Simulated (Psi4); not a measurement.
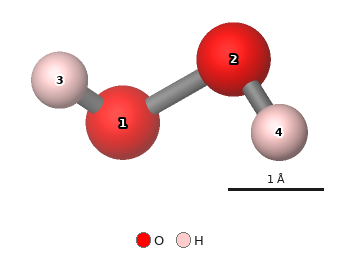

Fig. 1: The input geometry (ball-and-stick view, seen at a tilt; atoms are numbered from 1 in the order of the input).

## Geometry relaxation of H2O2

- system: H2O2, SMILES OO
- method: HF/def2-SVP, RHF (Psi4 1.11)

Input (h2o2_ase.py):
```python
import numpy as np
from ase.calculators.psi4 import Psi4
from ase.io import read
from ase.optimize import LBFGS

a = read('h2o2.sdf')
calc = Psi4(atoms=a, method='hf', basis='def2-SVP', memory='1600MB', num_threads=1, charge=0, multiplicity=1, label='calc')
a.calc = calc

opt = LBFGS(a)
done = opt.run(fmax=0.05, steps=40)
print('converged:', done)
for s, p in zip(a.symbols, a.positions):
    print(f'{s:2s} {p[0]:12.6f} {p[1]:12.6f} {p[2]:12.6f}')
```

File h2o2.sdf:
```

     RDKit          3D

  4  3  0  0  0  0  0  0  0  0999 V2000
   -0.4962   -0.6680    0.0593 O   0  0  0  0  0  0  0  0  0  0  0  0
    0.0004    0.7007    0.2287 O   0  0  0  0  0  0  0  0  0  0  0  0
    0.1635   -1.1166    0.5242 H   0  0  0  0  0  0  0  0  0  0  0  0
    0.1847    0.9873   -0.7292 H   0  0  0  0  0  0  0  0  0  0  0  0
  2  1  1  0
  3  1  1  0
  4  2  1  0
M  END
$$$$
```

Hardware: 1 thread of AMD EPYC (Zen 3), 192 GiB of memory available, shared host.

Launched with:
```bash
python h2o2_ase.py
```

The program's output:
```
gradient() will perform analytic gradient computation.

   => Loading Basis Set <=

    Name: DEF2-SVP
    Role: ORBITAL
    Keyword: BASIS

         ---------------------------------------------------------
                                   SCF
                              RHF Reference
                        1 Threads,   1525 MiB Core
         ---------------------------------------------------------

  ==> Geometry <==

    Molecular point group: c1
    Full point group: C1

    Geometry (in Angstrom), charge = 0, multiplicity = 1:

       Center              X                  Y                   Z               Mass
    ------------   -----------------  -----------------  -----------------  -----------------
         O           -0.257096093542    -0.639298288904    -0.062751592830    15.994914619570
         O            0.208843997951     0.653883500731     0.087394096635    15.994914619570
         H            0.380928341223    -1.152405444836     0.412596865650     1.007825032230
         H            0.384867431376     0.920927548948    -0.803691283596     1.007825032230

  Running in c1 symmetry.

  Rotational constants: A =     10.82779  B =      0.96356  C =      0.92612 [cm^-1]
  Rotational constants: A = 324608.89112  B =  28886.81408  C =  27764.27710 [MHz]
  Nuclear repulsion =   38.250235298907874

  Charge       = 0
  Multiplicity = 1
  Electrons    = 18
  Nalpha       = 9
  Nbeta        = 9

  ==> Algorithm <==

  SCF Algorithm Type is DF.
  DIIS enabled.
  MOM disabled.
  Fractional occupation disabled.
  Guess Type is SAD.
  Energy threshold   = 1.00e-08
  Density threshold  = 1.00e-08
  Integral threshold = 1.00e-12

  ==> Primary Basis <==

  Basis Set: DEF2-SVP
    Blend: DEF2-SVP
    Number of shells: 18
    Number of basis functions: 38
    Number of Cartesian functions: 40
    Spherical Harmonics?: true
    Max angular momentum: 2

   => Loading Basis Set <=

    Name: (DEF2-SVP AUX)
    Role: JKFIT
    Keyword: DF_BASIS_SCF

  ==> Integral Setup <==

  DFHelper Memory: AOs need 0.003 GiB; user supplied 1.118 GiB.
  SCF_SUBTYPE=INCORE selected. In-core MEM_DF algorithm will be used.
  Using in-core AOs.

  ==> MemDFJK: Density-Fitted J/K Matrices <==

    J tasked:                   Yes
    K tasked:                   Yes
    wK tasked:                   No
    Memory [MiB]:              1144
    Algorithm:                 Core
    Schwarz Cutoff:           1E-12
    Mask sparsity (%):       0.0000
    Fitting Condition:        1E-10

   => Auxiliary Basis Set <=

  Basis Set: (DEF2-SVP AUX)
    Blend: DEF2-UNIVERSAL-JKFIT
    Number of shells: 62
    Number of basis functions: 190
    Number of Cartesian functions: 226
    Spherical Harmonics?: true
    Max angular momentum: 4

  Minimum eigenvalue in the overlap matrix is 1.8780428881E-02.
  Reciprocal condition number of the overlap matrix is 4.7875131040E-03.
    Using symmetric orthogonalization.

  ==> Pre-Iterations <==

  SCF Guess: Superposition of Atomic Densities via on-the-fly atomic UHF (no occupation information).

   -------------------------
    Irrep   Nso     Nmo
   -------------------------
     A         38      38
   -------------------------
    Total      38      38
   -------------------------

  ==> Iterations <==

                           Total Energy        Delta E     RMS |[F,P]|

   @DF-RHF iter SAD:  -150.01093288094748   -1.50011e+02   0.00000e+00
   @DF-RHF iter   1:  -150.60842906537803   -5.97496e-01   8.10587e-03 ADIIS/DIIS
   @DF-RHF iter   2:  -150.64905895143326   -4.06299e-02   2.48348e-03 ADIIS/DIIS
   @DF-RHF iter   3:  -150.65241484435759   -3.35589e-03   6.89221e-04 ADIIS/DIIS
   @DF-RHF iter   4:  -150.65280368279528   -3.88838e-04   1.87400e-04 ADIIS/DIIS
   @DF-RHF iter   5:  -150.65283985994714   -3.61772e-05   3.20768e-05 DIIS
   @DF-RHF iter   6:  -150.65284184899872   -1.98905e-06   8.64807e-06 DIIS
   @DF-RHF iter   7:  -150.65284205835752   -2.09359e-07   3.53340e-06 DIIS
   @DF-RHF iter   8:  -150.65284210115860   -4.28011e-08   1.03393e-06 DIIS
   @DF-RHF iter   9:  -150.65284210457091   -3.41231e-09   2.37431e-07 DIIS
   @DF-RHF iter  10:  -150.65284210467769   -1.06780e-10   1.12297e-07 DIIS
   @DF-RHF iter  11:  -150.65284210468874   -1.10560e-11   1.83958e-08 DIIS
   @DF-RHF iter  12:  -150.65284210468937   -6.25278e-13   3.81883e-09 DIIS
  Energy and wave function converged.

  ==> Post-Iterations <==

    Orbital Energies [Eh]
    ---------------------

    Doubly Occupied:

       1A    -20.610731     2A    -20.610522     3A     -1.487143
       4A     -1.184236     5A     -0.731698     6A     -0.716754
       7A     -0.625210     8A     -0.509642     9A     -0.467679

    Virtual:

      10A      0.185224    11A      0.198657    12A      0.357880
      13A      0.840068    14A      0.852697    15A      1.141822
      16A      1.142959    17A      1.166491    18A      1.236733
      19A      1.259555    20A      1.284190    21A      1.449624
      22A      1.524471    23A      1.605054    24A      1.643003
      25A      1.787806    26A      1.958704    27A      2.563985
      28A      2.592184    29A      2.736531    30A      2.862186
      31A      2.908099    32A      3.297318    33A      3.356994
      34A      3.560118    35A      3.669717    36A      3.919722
      37A      4.039949    38A      4.336904

    Final Occupation by Irrep:
              A
    DOCC [     9 ]
    NA   [     9 ]
    NB   [     9 ]

  @DF-RHF Final Energy:  -150.65284210468937

   => Energetics <=

    Nuclear Repulsion Energy =             38.2502352989078744
    One-Electron Energy =                -283.9189268895680698
    Two-Electron Energy =                  95.0158494859708185
    Total Energy =                       -150.6528421046893698

Computation Completed

Properties will be evaluated at   0.000000,   0.000000,   0.000000 [a0]

Properties computed using the SCF density matrix

 Multipole Moments:

 ------------------------------------------------------------------------------------
     Multipole            Electronic (a.u.)      Nuclear  (a.u.)        Total (a.u.)
 ------------------------------------------------------------------------------------

 L = 1.  Multiply by 2.5417464519 to convert [e a0] to [Debye]
 Dipole X            :         -0.0876273            0.7176783            0.6300510
 Dipole Y            :          0.0267861           -0.2169334           -0.1901473
 Dipole Z            :          0.0449632           -0.3665207           -0.3215575
 Magnitude           :                                                    0.7324749

 ------------------------------------------------------------------------------------

	total time  =          0 seconds =       0.00 minutes

         ------------------------------------------------------------
                                   SCF GRAD
         ------------------------------------------------------------

  ==> Geometry <==

    Molecular point group: c1
    Full point group: C1

    Geometry (in Angstrom), charge = 0, multiplicity = 1:

       Center              X                  Y                   Z               Mass
    ------------   -----------------  -----------------  -----------------  -----------------
         O           -0.257096093542    -0.639298288904    -0.062751592830    15.994914619570
         O            0.208843997951     0.653883500731     0.087394096635    15.994914619570
         H            0.380928341223    -1.152405444836     0.412596865650     1.007825032230
         H            0.384867431376     0.920927548948    -0.803691283596     1.007825032230

  Nuclear repulsion =   38.250235298907874

  ==> Basis Set <==

  Basis Set: DEF2-SVP
    Blend: DEF2-SVP
    Number of shells: 18
    Number of basis functions: 38
    Number of Cartesian functions: 40
    Spherical Harmonics?: true
    Max angular momentum: 2

  ==> DFJKGrad: Density-Fitted SCF Gradients <==

    Gradient:                    1
    J tasked:                  Yes
    K tasked:                  Yes
    wK tasked:                  No
    Integrals threads:           1
    Memory [MiB]:             1144
    Schwarz Cutoff:          1E-12
    Fitting Condition:       1E-10

   => Auxiliary Basis Set <=

  Basis Set: (DEF2-SVP AUX)
    Blend: DEF2-UNIVERSAL-JKFIT
    Number of shells: 62
    Number of basis functions: 190
    Number of Cartesian functions: 226
    Spherical Harmonics?: true
    Max angular momentum: 4

  -Total Gradient:
     Atom            X                  Y                   Z
    ------   -----------------  -----------------  -----------------
       1        0.000150055996    -0.000013641337     0.000027694582
       2        0.000011598410     0.000096981446    -0.000027267885
       3       -0.000110772133    -0.000194711239     0.000060093684
       4       -0.000050882273     0.000111371131    -0.000060520381

	total time  =          0 seconds =       0.00 minutes
```

Standard output:
```
Step     Time          Energy          fmax
LBFGS:    0 00:24:51    -4099.208551        3.553268
LBFGS:    1 00:24:52    -4099.427063        1.568635
LBFGS:    2 00:24:52    -4099.465299        0.392780
LBFGS:    3 00:24:53    -4099.468840        0.263326
LBFGS:    4 00:24:53    -4099.472436        0.126689
LBFGS:    5 00:24:54    -4099.472597        0.055030
LBFGS:    6 00:24:54    -4099.472642        0.011927
converged: True
O     -0.473382    -0.609225     0.049611
O     -0.007442     0.683957     0.199757
H      0.164642    -1.122332     0.524960
H      0.168582     0.951001    -0.691328
```

Trajectory as extended XYZ (Å, eV, eV/Å), 7 frames, from step=0 to step=6:
```
4
Properties=species:S:1:pos:R:3:forces:R:3 step=0 energy=-4099.20858
O    -0.4962   -0.6680    0.0593   -0.0515   3.2909  -0.5365
O     0.0004    0.7007    0.2287   -0.2986  -1.2959  -3.2950
H     0.1635   -1.1166    0.5242    1.0234  -0.9206   0.7761
H     0.1847    0.9873   -0.7292   -0.6733  -1.0744   3.0554
4
Properties=species:S:1:pos:R:3:forces:R:3 step=1 energy=-4099.42710
O    -0.4947   -0.6335    0.0758    1.4463   0.0067   0.6072
O    -0.0017    0.6696    0.2058   -0.4181  -0.6285   1.2173
H     0.1803   -1.1423    0.5594   -1.0909   0.6825  -0.7675
H     0.1773    0.9594   -0.6614    0.0627  -0.0607  -1.0570
4
Properties=species:S:1:pos:R:3:forces:R:3 step=2 energy=-4099.46533
O    -0.4832   -0.6269    0.0751    0.0588   0.0195  -0.1785
O    -0.0119    0.6625    0.2082    0.0885   0.3477   0.1074
H     0.1642   -1.1339    0.5448   -0.0204  -0.0091  -0.0286
H     0.1721    0.9591   -0.6761   -0.1268  -0.3581   0.0997
4
Properties=species:S:1:pos:R:3:forces:R:3 step=3 energy=-4099.46887
O    -0.4826   -0.6286    0.0730    0.0261   0.1664  -0.1634
O    -0.0121    0.6647    0.2104    0.0170   0.1199   0.1262
H     0.1620   -1.1356    0.5439    0.0401  -0.0372   0.0176
H     0.1691    0.9519   -0.6754   -0.0832  -0.2491   0.0197
4
Properties=species:S:1:pos:R:3:forces:R:3 step=4 energy=-4099.47247
O    -0.4804   -0.6280    0.0659    0.0903  -0.0376   0.0748
O    -0.0136    0.6658    0.2175   -0.0016  -0.0189  -0.0845
H     0.1589   -1.1420    0.5426   -0.0809   0.0718  -0.0660
H     0.1622    0.9323   -0.6750   -0.0078  -0.0153   0.0757
4
Properties=species:S:1:pos:R:3:forces:R:3 step=5 energy=-4099.47263
O    -0.4797   -0.6277    0.0668   -0.0442   0.0081  -0.0243
O    -0.0143    0.6654    0.2166   -0.0040  -0.0152   0.0527
H     0.1574   -1.1410    0.5419    0.0350  -0.0037   0.0173
H     0.1615    0.9318   -0.6738    0.0132   0.0108  -0.0457
4
Properties=species:S:1:pos:R:3:forces:R:3 step=6 energy=-4099.47268
O    -0.4800   -0.6278    0.0666   -0.0077   0.0007  -0.0014
O    -0.0140    0.6654    0.2168   -0.0006  -0.0050   0.0014
H     0.1580   -1.1409    0.5420    0.0057   0.0100  -0.0031
H     0.1620    0.9325   -0.6743    0.0026  -0.0057   0.0031
```

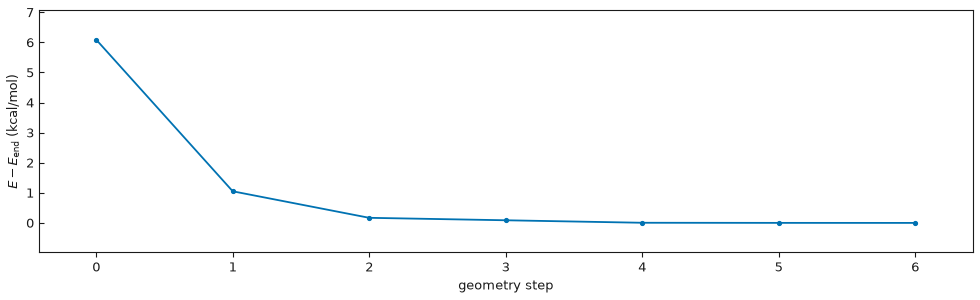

Fig. 2: Progress of the relaxation, step by step (steps are counted from 0).

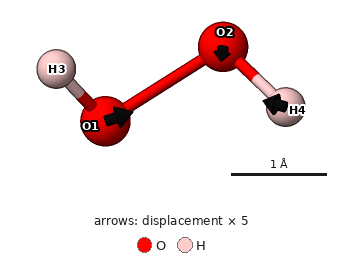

Fig. 3: The starting structure with the displacements as black arrows, magnified 5 times (ball-and-stick view, seen on its broad side). The two geometries are laid on each other by the best rigid fit. The energy falls by 6.09 kcal/mol in 6 geometry steps. The largest force component goes from 3.3 to 0.01 eV/Å. O1 moves most after the best rigid fit: 0.064 Å. By element the largest moves are O 0.064 Å, H 0.055 Å. Among the contacts that change: O1–O2 1.466 → 1.383 Å, O2–H4 1.017 → 0.947 Å, O1–H3 0.923 → 0.947 Å. Among the angles that change: O2–O1–H3 98.8° → 103.0°. (Atoms are counted from 1 in the order of the input.)

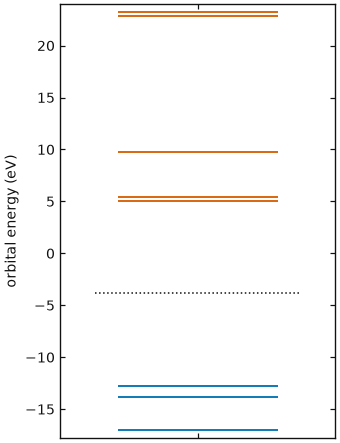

Fig. 4: Orbital energies near the frontier; the dotted line parts filled from empty levels, and levels within 0.02 eV of each other stand side by side. Highest filled −12.73 eV, lowest empty 5.04 eV, 17.77 eV apart.

Results in brief:

- outcome: converged
- total energy: −150.652842 hartree
- basis functions: 38
- HOMO: −12.73 eV
- LUMO: 5.04 eV
- dipole moment: 1.86 D
- wall time: 6.6 s
- peak memory: 0.2 GiB
